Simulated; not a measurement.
**Single-point calculation, with input and output: C**

System: C (slab, 4 atoms in the cell).
Method: DFT, PBE, all-electron LAPW, scalar-relativistic, no spin polarisation.

It belongs to a series of runs on one base structure; here: field of 0.5 V/A along the normal, LAPW. Figures and captions count atoms from 1; the log counts them from 0 in places.

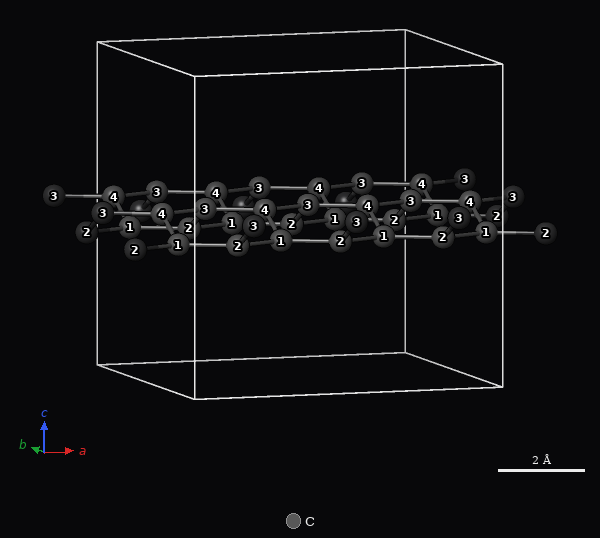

Figure 1. The input geometry (ball-and-stick view of the 3 × 2 repeat of the cell, with the vacuum cut short, seen slightly off an axis; neighbours outside the cell are drawn fainter; atoms are numbered from 1 in the order of the input). Near neighbours in the crystal (not all of them lie inside the picture): C has 3 C at 1.31 to 1.40 Å.

The input:
```yaml
crystal:
  lattice:
    - [2.525527427, 0.0, 0.0]
    - [0.0, 3.5716351394, 0.0]
    - [0.0, 0.0, 17.2628]
  atoms:
    - { symbol: C, position: [0.0, 0.3355680012, 0.4829528614] }
    - { symbol: C, position: [0.5, 0.1644319988, 0.4829528614] }
    - { symbol: C, position: [0.5, 0.8355679784, 0.5170471386] }
    - { symbol: C, position: [0.0, 0.6644320216, 0.5170471386] }
kpoints:
  mp_grid: { grid: [12, 8, 1] }
scf:
  occupations: { method: fermi_dirac, width: 0.02 }
hamiltonian:
  xc: pbe
  pseudopotentials: { kind: all_electron, lapw: { basis_error: 0.001 } }
output:
  forces: true
  stress: true
  eigenvalues: true
efield:
  axis: 3
  amplitude: 0.5
  dipole_correction: true
```

Run as:
```bash
dft run input.yaml --threads 1 --pin off --max-ram 3584MiB --backend cpu --events-out ev --progress --plain --runs-dir out
```

Output:
```
LAPW: plane waves up to 12.695 Å⁻¹, error target 1.0e-3 eV per atom; small_component_spin mean_spin; C in spheres of 0.657 Å, 6 of its electrons in bands, Dirac shells [] (how accurate: hamiltonian.pseudopotentials.lapw.basis_error, Limitations)
Engine: dft, x86_64-unknown-linux-gnu
Pseudopotentials: kind: all_electron
Pseudopotential: C, LAPW, valence charge 6, lapw/all_electron/scalar/gaussian/C, Koelling and Harmon's equation, gaussian nucleus
Functional definition: PBE
  parameter kappa = 0.804
  parameter beta = 0.06672455060314922
  exchange = pbe_x(kappa = kappa, mu = beta*pi^2/3)
  correlation = pbe_c(beta = beta)
Crystal: 4 atoms, lattice volume = 155.715 Å³
Basis set: ecut = 613.9834802843498 eV, 5377 PW (Γ), exchange–correlation at level 2
Bands: 16, of which v1, the nominal top of the filled ones, is band 12 counted from 1 (11 counted from 0)
Symmetry: 4 space group operations
k-points: 35 of 96
Non-local potential: C, projectors of the file, none
Initial density: superposition of atomic densities (neutral atoms: chi_scale 0, normalization atom, screened)
Initial wavefunctions: plane waves of lowest kinetic energy (no species holds an atomic orbital)
Functional: x = pbe(κ = 0.804, μ = 0.2195149727645171), c = pbe(β = 0.06672455060314922)
iter 1 solved again at ethr=3.28e-2 eV; its pass at ethr=1.00e-1 eV (dr2=7.87e0 eV) is discarded
SCF iter   1: F=—  HF=-4147.926327 eV  |F-HF|=—  |Δ(HF+E_count)|=         —  Δρ=7.23e-2  dr2=7.96e0  ethr=3.28e-2  p=0.115 e·Å  D=1.33e-1 V/Å  ΔV_dip=-2.30 eV  dr2_dipole=5.80e-3  V_vac-E_F(+/−)=11.35/6.82 eV  ⟨swp⟩=2.4  Hψ=4003  notcnv=0
efield: sawtooth ramp at fractional position 0.9500 (placed from the atoms, in the widest stretch of the axis that holds none; the zero of the levels goes with the place), width 0.1000; the density the first Hamiltonian is built on has a dipole p = 0.115 e·Å; the dipole correction subtracts the counter field D = 1.33e-1 V/Å, which shifts the + side's vacuum level by -2.30 eV against the − side's; the planar-averaged density in the ramp window peaks in size at 1.3e-7 e/Å³
preconditioner: auto → LDOS  [insulator: Δε(μ)=0.212 eV  Ē_g=16.867 eV  σ=0.020 eV  W_gap=0.50  n_scr=20 (ndim 8)  ℏωp=11.9 eV  f_vac=0.744  D(μ)=0.52/eV (n_scr^D=4)  ε∞_Penn≈1.5  β→1.0]
iter 2 solved again at ethr=1.68e-3 eV; its pass at ethr=3.28e-2 eV (dr2=4.02e-1 eV) is discarded
SCF iter   2: F=—  HF=-4144.250842 eV  |F-HF|=—  |Δ(HF+E_count)|=    3.68e0  Δρ=2.00e-2  dr2=4.00e-1  ethr=1.68e-3  p=0.051 e·Å  D=5.91e-2 V/Å  ΔV_dip=-1.02 eV  dr2_dipole=1.64e-3  V_vac-E_F(+/−)=5.72/-0.00 eV  ⟨swp⟩=2.8  Hψ=3131  notcnv=0  defer=13
SCF iter   3: F=—  HF=-4144.147062 eV  |F-HF|=—  |Δ(HF+E_count)|=         —  Δρ=2.16e-3  dr2=1.01e-2  ethr=1.67e-3  p=0.070 e·Å  D=8.16e-2 V/Å  ΔV_dip=-1.41 eV  dr2_dipole=9.69e-5  V_vac-E_F(+/−)=6.61/1.26 eV  ⟨swp⟩=3.5  Hψ=1828  notcnv=0  defer=3
the basis was enlarged: its passes take 155.2 KiB over the memory plan, 1 of 1 planned eigensolver slots
SCF iter   4: F=—  HF=-4144.145263 eV  |F-HF|=—  |Δ(HF+E_count)|=   1.80e-3  Δρ=3.40e-4  dr2=1.18e-4  ethr=4.21e-5  p=0.065 e·Å  D=7.51e-2 V/Å  ΔV_dip=-1.30 eV  dr2_dipole=4.27e-9  V_vac-E_F(+/−)=6.41/0.96 eV  ⟨swp⟩=3.8  Hψ=1859  notcnv=0  defer=7
SCF iter   5: F=—  HF=-4144.145342 eV  |F-HF|=—  |Δ(HF+E_count)|=   7.88e-5  Δρ=3.63e-5  dr2=1.11e-6  ethr=4.90e-7  p=0.064 e·Å  D=7.44e-2 V/Å  ΔV_dip=-1.28 eV  dr2_dipole=2.56e-8  V_vac-E_F(+/−)=6.38/0.92 eV  ⟨swp⟩=3.0  Hψ=1702  notcnv=0
SCF iter   6: F=—  HF=-4144.145344 eV  |F-HF|=—  |Δ(HF+E_count)|=   1.49e-6  Δρ=7.04e-6  dr2=1.20e-7  ethr=4.61e-9  p=0.064 e·Å  D=7.43e-2 V/Å  ΔV_dip=-1.28 eV  dr2_dipole=1.61e-8  V_vac-E_F(+/−)=6.38/0.92 eV  ⟨swp⟩=3.0  Hψ=1567  notcnv=0
SCF iter   7: F=-4144.145344 eV  HF=-4144.145344 eV  |F-HF|=3.63e-9  |Δ(HF+E_count)|=   3.51e-8  Δρ=1.21e-6  dr2=1.91e-9  ethr=5.01e-10  p=0.064 e·Å  D=7.44e-2 V/Å  ΔV_dip=-1.28 eV  dr2_dipole=5.95e-11  V_vac-E_F(+/−)=6.38/0.92 eV  ⟨swp⟩=3.0  Hψ=1430  notcnv=0
SCF 1 converged in 7 iterations: F = -4144.145344 eV  dr2 = 1.91e-9
SCF converged after 7 iterations
Free energy (F): -4144.145344 eV
Harris-Foulkes:  -4144.145344 eV  (|F-HF|=3.63e-9)
Internal energy: -4144.144661 eV  (E = F + TS)
E sigma→0 (E₀):  -4144.145002 eV
Entropy (-TS):   -0.000683 eV (-0.171 meV/atom)
Fermi energy:    -0.932962 eV
Dipole field:    D = 0.074353 V/Å  (p = 0.063984 e·Å, saw-weighted, corrected)
Work function:   not extracted (applied field tilts the vacuum); planar V_es + V_field profile in the machine report
Levels:          The Fermi level and band energies are counted from a zero that moves with the ramp; work functions are not
--- Per-component energies (eV) ---
  E_band       = -2309.169951
  E_kinetic    = 4159.717492
  E_xc         = -593.696799
  E_efield     = -0.029609  (sawtooth field / dipole correction)
  E_electrostatic = -7710.135744  (all electrons and nuclei)
  E_smearing   = -0.000683  (= −TS)
  E_closure    = 0.000000  (closes the sum)
  E_atoms      = -4110.531295  (free atoms, spherical and without spin; not in F)
  Σ components = -4144.145344   (vs F -4144.145344, Δ=0.00e0)
  Basis errors (estimates in eV, not in F): energy 6.8e-4 per atom: plane waves 6.5e-4 (4.3e-4 summed), levels above the bands 1.8e-93, relativity 2.2e-8, radial functions 3.8e-5, core shells 0.0e0; eigenvalues (radial functions only) 8.3e-7; not estimated: angular momenta, meshes, grids; target (lapw.basis_error) 1.0e-3; muffin-tin radii C 0.657 Å
--- Forces (eV/Å), atoms counted from 1 ---
  atom   1  C      0.00000000     0.02719671     0.00275302
  atom   2  C     -0.00000000    -0.02719671     0.00275302
  atom   3  C      0.00000000    -0.01908011    -0.00278324
  atom   4  C     -0.00000000     0.01908011    -0.00278324
  max |Σ_I F_I| component: 6.04e-5 eV/Å
--- Stress (GPa, compression-positive) ---
        5.892825       0.000000       0.000000
        0.000000      25.462119       0.000000
        0.000000       0.000000      -0.004487
  P = ⅓ Tr σ = 10.4502 GPa (104.502 kbar)
--- Band table (eV; the first three rows and the last of 35) ---
  k-point 0: bands = ["-266.8876", "-266.8669", "-266.8649", "-266.8442", "-22.3592", "-14.6686", "-14.6449", "-9.9634", "-9.4176", "-6.5192", "-4.8499", "-0.6757", "-0.3724", "0.7072", "2.1497", "3.2293"]
  k-point 1: bands = ["-266.8872", "-266.8702", "-266.8616", "-266.8446", "-22.2273", "-16.2575", "-13.1419", "-9.8301", "-9.0385", "-6.8578", "-5.1681", "-0.9307", "-0.1629", "0.9051", "2.3567", "3.3540"]
  k-point 2: bands = ["-266.8860", "-266.8742", "-266.8577", "-266.8458", "-21.8330", "-17.7799", "-11.8821", "-9.4355", "-7.9251", "-7.6947", "-5.9690", "-1.6904", "0.3892", "1.4857", "2.9467", "3.5914"]
  k-point 34: bands = ["-266.8773", "-266.8773", "-266.8546", "-266.8546", "-16.8014", "-16.8014", "-15.5817", "-15.5817", "-7.2608", "-7.2608", "-4.7817", "-4.7817", "1.3490", "1.3490", "8.4649", "8.4649"]
```

Summary:

- outcome: converged
- electrons in bands (core shells apart): 24
- free energy: −4144.1453 eV
- Fermi energy: −0.933 eV
- largest force (length of the vector): 0.027 eV/Å
- hardware: 1 thread of Intel Xeon (Sapphire Rapids), 32 GiB of memory available, shared host
- wall time: 91 s
- peak memory: 2.1 GiB
